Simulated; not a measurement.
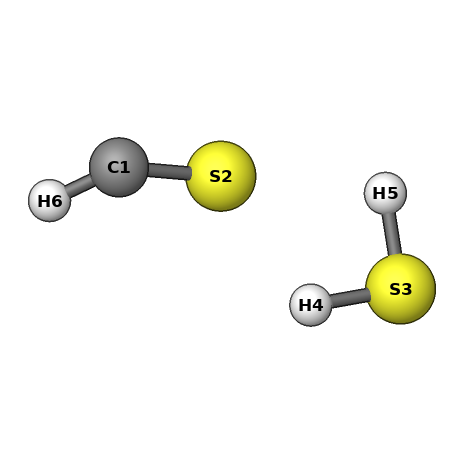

The questions are on Mulliken charges. Charge 0, doublet. The geometry was computed by an optimisation with PBE0-D4/def2-TZVP. No frequency run is at hand to confirm it as a minimum. Properties computed with UKS PBE0-D4/def2-TZVP.

List the Mulliken charges.

```json
{"atom": "C1", "value (e)": "−0.16"}
{"atom": "S2", "value (e)": "−0.02"}
{"atom": "S3", "value (e)": "−0.35"}
{"atom": "H4", "value (e)": "0.18"}
{"atom": "H5", "value (e)": "0.18"}
{"atom": "H6", "value (e)": "0.17"}
```

Mulliken values depend strongly on the basis set and can even reverse the polarity of a bond.

Time and hardware: the PBE0-D4/def2-TZVP run behind this (6 atoms in its input) took 2.1 min on 2 threads of Arm Neoverse V1. The host was shared, and the program was a development build.
